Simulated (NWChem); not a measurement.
## NMR shielding calculation, with input and output: AlH$_{2}$Br

- system: AlH$_{2}$Br, SMILES [AlH2][Br]
- method: BP86/6-31G*, RKS (NWChem 7.3.0)

The geometry comes from this level: PBE0-D4/def2-TZVP.

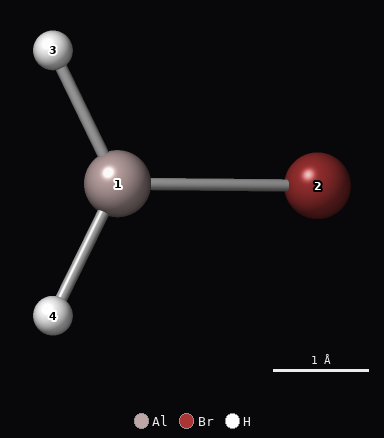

Figure 1. The input geometry (ball-and-stick view, seen at a tilt; atoms are numbered from 1 in the order of the input). Sticks mark near contacts. Bond lengths as drawn: Al–Br 2.26 Å and Al–H 1.58 Å.

**Input file**
```
start work
title "AlBrH2 nmr"
memory 2200 mb
charge 0
geometry units angstroms noautosym nocenter noautoz
 load format xyz work.xyz
end
basis spherical bse
 * library 6-31G*
end
dft
 xc becke88 perdew86
 grid fine
 convergence energy 0.01
 iterations 100
 mulliken
 print low
end
property
 shielding
end
task dft property
```

**File work.xyz**
```
4
AlBrH2 nmr
Al    -0.148300    -0.064700    -0.110300
Br     1.684900     0.496600     1.079700
H     -0.561600    -1.584800    -0.139200
H     -0.919700     1.092700    -0.850400
```

Run as:
```bash
nwchem work.nw > work.out
```

**The program's output**
```
Northwest Computational Chemistry Package (NWChem) 7.3.0
             --------------------------------------------------------

           Job information
           ---------------

    nwchem branch   = 7.3.0
    use scalapack   = T
    input           = work.nw
    prefix          = work.
    data base       = ./work.db
    status          = startup
    nproc           =        1

           Memory information
           ------------------

    heap     =     72089598 doubles =      550.0 Mbytes
    stack    =     72089595 doubles =      550.0 Mbytes
    global   =    144179200 doubles =     1100.0 Mbytes (distinct from heap & stack)
    total    =    288358393 doubles =     2200.0 Mbytes
    verify   = yes
    hardfail = no

           Directory information
           ---------------------

  0 permanent = .
  0 scratch   = .

                                NWChem Input Module
                                -------------------

                                    AlBrH2 nmr
                                    ----------

 Scaling coordinates for geometry "geometry" by  1.889725989
 (inverse scale =  0.529177249)

                             Geometry "geometry" -> ""
                             -------------------------

 Output coordinates in angstroms (scale by  1.889725989 to convert to a.u.)

  No.       Tag          Charge          X              Y              Z
 ---- ---------------- ---------- -------------- -------------- --------------
    1 Al                  13.0000    -0.14830000    -0.06470000    -0.11030000
    2 Br                  35.0000     1.68490000     0.49660000     1.07970000
    3 H                    1.0000    -0.56160000    -1.58480000    -0.13920000
    4 H                    1.0000    -0.91970000     1.09270000    -0.85040000

      Atomic Mass
      -----------

      Al                26.981540
      Br                79.916500
      H                  1.007825

 Effective nuclear repulsion energy (a.u.)     126.8633379360

            Nuclear Dipole moment (a.u.)
            ----------------------------
        X                 Y               Z
 ---------------- ---------------- ----------------
   104.9975222953    30.3259447195    66.8320493121

            XYZ format geometry
            -------------------
     4
 geometry
 Al                   -0.14830000    -0.06470000    -0.11030000
 Br                    1.68490000     0.49660000     1.07970000
 H                    -0.56160000    -1.58480000    -0.13920000
 H                    -0.91970000     1.09270000    -0.85040000

 ==============================================================================
                                internuclear distances
 ------------------------------------------------------------------------------
       center one      |      center two      | atomic units |  angstroms
 ------------------------------------------------------------------------------
    2 Br               |   1 Al               |     4.26416  |     2.25650
    3 H                |   1 Al               |     2.97736  |     1.57555
    4 H                |   1 Al               |     2.97737  |     1.57556
 ------------------------------------------------------------------------------
                         number of included internuclear distances:          3
 ==============================================================================

 ==============================================================================
                                 internuclear angles
 ------------------------------------------------------------------------------
        center 1       |       center 2       |       center 3       |  degrees
 ------------------------------------------------------------------------------
    2 Br               |   1 Al               |   3 H                |   117.57
    2 Br               |   1 Al               |   4 H                |   117.56
    3 H                |   1 Al               |   4 H                |   124.87
 ------------------------------------------------------------------------------
                            number of included internuclear angles:          3
 ==============================================================================

 Summary of "ao basis" -> "" (spherical)
 ------------------------------------------------------------------------------
       Tag                 Description            Shells   Functions and Types
 ---------------- ------------------------------  ------  ---------------------
 *                           6-31G*                   on all atoms

  perdew86 is a nonlocal functional; adding perdew81 local functional.
                              NWChem Property Module
                              ----------------------

                                    AlBrH2 nmr

  itol2e modified to match energy
  convergence criterion.

                                 NWChem DFT Module
                                 -----------------

                                    AlBrH2 nmr

                      Basis "ao basis" -> "ao basis" (spherical)
                      -----
  [basis functions not shown]

 Summary of "ao basis" -> "ao basis" (spherical)
 ------------------------------------------------------------------------------
       Tag                 Description            Shells   Functions and Types
 ---------------- ------------------------------  ------  ---------------------
 Al                          6-31G*                  8       18   4s3p1d
 Br                          6-31G*                 12       32   5s4p3d
 H                           6-31G*                  2        2   2s

  Caching 1-el integrals
   Time after variat. SCF:      0.4

     ---------------------------------------------
      Total Density - Mulliken Population Analysis
     ---------------------------------------------

    Atom       Charge   Shell Charges
 -----------   ------   -------------------------------------------------------
    1 Al  13    12.26   2.00  2.00  5.97  0.87  0.84  0.27  0.19  0.11
    2 Br  35    35.47   2.00  2.00  6.00  2.00  5.99  1.56  3.99  0.38  1.54  6.97  2.93  0.12
    3 H    1     1.13   0.47  0.66
    4 H    1     1.13   0.47  0.66
   Time prior to 1st pass:      0.4

           Memory utilization after 1st SCF pass:
           Heap Space remaining (MW):       36.87            36872454
          Stack Space remaining (MW):       72.09            72089148

   convergence    iter        energy       DeltaE   RMS-Dens  Diis-err    time
 ---------------- ----- ----------------- --------- --------- ---------  ------
 d= 0,ls=0.0,diis     1  -2817.7713551447 -2.94D+03  1.76D-02  2.43D-01     1.2
 d= 0,ls=0.0,diis     2  -2817.7558832713  1.55D-02  1.26D-02  2.97D-01     1.9
 d= 0,ls=0.0,diis     3  -2817.7968887948 -4.10D-02  3.66D-03  2.10D-02     2.6
 d= 0,ls=0.0,diis     4  -2817.8005228935 -3.63D-03  7.38D-04  6.33D-04     3.3
 d= 0,ls=0.0,diis     5  -2817.8006320172 -1.09D-04  1.33D-04  7.35D-05     4.0
  Resetting Diis
 d= 0,ls=0.0,diis     6  -2817.8006425845 -1.06D-05  1.66D-05  4.83D-07     4.7
 d= 0,ls=0.0,diis     7  -2817.8006426550 -7.04D-08  8.59D-06  2.11D-08     5.4

         Total DFT energy =    -2817.800642654977
      One electron energy =    -4172.861502186098
           Coulomb energy =     1339.194366239682
    Exchange-Corr. energy =     -110.996844644587
 Nuclear repulsion energy =      126.863337936027

 Numeric. integr. density =       49.999999492426

     Total iterative time =      5.0s

     ---------------------------------------------
      Total Density - Mulliken Population Analysis
     ---------------------------------------------

    Atom       Charge   Shell Charges
 -----------   ------   -------------------------------------------------------
    1 Al  13    12.64   2.00  2.00  5.96  0.95  1.22  0.19  0.18  0.15
    2 Br  35    35.24   2.00  2.00  6.00  2.00  5.98  1.64  3.86  0.30  1.43  6.94  2.91  0.16
    3 H    1     1.06   0.49  0.58
    4 H    1     1.06   0.49  0.58

     -------------------------------------------
      Total Density - Lowdin Population Analysis
     -------------------------------------------

    Atom       Charge   Shell Charges
 -----------   ------   -------------------------------------------------------
    1 Al  13    12.77   2.00  1.98  5.89  0.67  1.16  0.35  0.50  0.22
    2 Br  35    35.13   2.00  2.00  5.99  2.00  5.90  1.28  3.49  0.55  1.90  6.70  3.08  0.24
    3 H    1     1.05   0.47  0.58
    4 H    1     1.05   0.47  0.58

          -----------------------------------------
          Chemical Shielding Tensors (GIAO, in ppm)
          -----------------------------------------

                                NWChem CPHF Module
                                ------------------

  scftype          =     RHF
  nclosed          =       25
  nopen            =        0
  variables        =      725
  # of vectors     =        3
  tolerance        = 0.10D-03
  level shift      = 0.00D+00
  max iterations   =       50
  max subspace     =       30

 SCF residual:    3.0167158386178682E-004

Iterative solution of linear equations
  No. of variables      725
  No. of equations        3
  Maximum subspace       30
        Iterations       50
       Convergence  1.0D-04
        Start time     13.3

   iter   nsub   residual    time
   ----  ------  --------  ---------
     1      3    5.31D-04      15.8
     2      6    9.76D-08      18.3

 Wrote CPHF data to ./work.shieldcphf

 Calc. par tensor-> nonrel
      Atom:    1  Al
        Diamagnetic
    800.6883      1.7263      1.4179
      1.7263    791.4595      2.3770
      1.4179      2.3770    798.8320

        Paramagnetic
   -460.3440    -16.5365    -48.0019
    -16.5365   -435.1644     -3.4840
    -48.0019     -3.4840   -420.9766

        Total Shielding Tensor
    340.3443    -14.8102    -46.5840
    -14.8102    356.2951     -1.1070
    -46.5840     -1.1070    377.8554

           isotropic =     358.1649
          anisotropy =      78.2843

          Principal Components and Axis System
                 1           2           3
              410.3544    358.5696    305.5708

      1        -0.5688     -0.1282      0.8124
      2         0.1392      0.9585      0.2487
      3         0.8106     -0.2546      0.5274

      Atom:    2  Br
        Diamagnetic
   3124.8940      1.8506      3.7311
      1.8506   3119.0634      1.3090
      3.7311      1.3090   3121.5175

        Paramagnetic
   -431.0391     55.5964   -149.1045
     55.5964  -1086.0969    185.6952
   -149.1045    185.6952   -368.6827

        Total Shielding Tensor
   2693.8550     57.4470   -145.3734
     57.4470   2032.9665    187.0042
   -145.3734    187.0042   2752.8348

           isotropic =    2493.2188
          anisotropy =     590.6202

          Principal Components and Axis System
                 1           2           3
             2886.9655   2617.0798   1975.6110

      1        -0.5688      0.8124     -0.1282
      2         0.1392      0.2487      0.9585
      3         0.8106      0.5274     -0.2546

      Atom:    3  H
        Diamagnetic
     25.9730      4.4238      0.8322
      4.4238     34.3944      1.2680
      0.8322      1.2680     24.0704

        Paramagnetic
     -1.0567     -1.1796     -0.0355
     -1.1796     -4.8080     -0.1251
     -0.0355     -0.1251     -0.7208

        Total Shielding Tensor
     24.9163      3.2442      0.7967
      3.2442     29.5865      1.1429
      0.7967      1.1429     23.3496

           isotropic =      25.9508
          anisotropy =       8.2983

          Principal Components and Axis System
                 1           2           3
               31.4830     23.3825     22.9868

      1         0.4529      0.6865     -0.5688
      2         0.8757     -0.4624      0.1393
      3         0.1674      0.5612      0.8106

      Atom:    4  H
        Diamagnetic
     28.4306     -4.3877      4.0703
     -4.3877     28.7684     -3.9488
      4.0703     -3.9488     27.2386

        Paramagnetic
     -1.8340      1.6076     -1.0597
      1.6076     -3.0285      1.5250
     -1.0597      1.5250     -1.7229

        Total Shielding Tensor
     26.5966     -2.7801      3.0106
     -2.7801     25.7399     -2.4237
      3.0106     -2.4237     25.5157

           isotropic =      25.9507
          anisotropy =       8.2983

          Principal Components and Axis System
                 1           2           3
               31.4829     23.3825     22.9867

      1         0.6423      0.5137     -0.5688
      2        -0.5403      0.8298      0.1392
      3         0.5435      0.2179      0.8106

 Task  times  cpu:       18.5s     wall:       18.5s
 Total times  cpu:       18.5s     wall:       18.5s
```

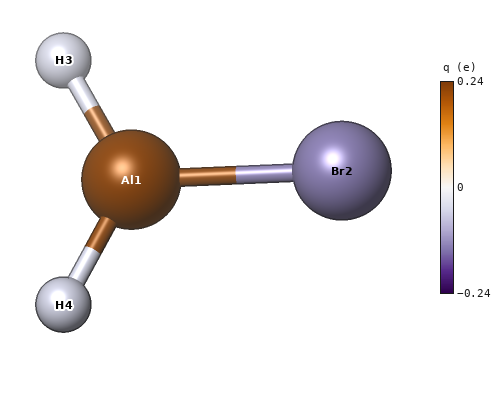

Figure 2. Löwdin charges, as the colour of each atom (ball-and-stick view, seen at a tilt; atoms are numbered from 1 in the order of the input). By element: Al +0.23, Br −0.13 and H −0.05 e.

**Key numbers**

```csv
quantity,value
outcome,converged
total energy,−2817.800643 hartree
"isotropic shielding, Al",358.2 ppm
"isotropic shielding, Br",2493.2 ppm
"isotropic shielding, H",26.0 ppm
hardware,"1 thread of Intel Xeon (Emerald Rapids), 16 GiB of memory available, shared host"
wall time,19 s
peak memory,0.12 GiB
```
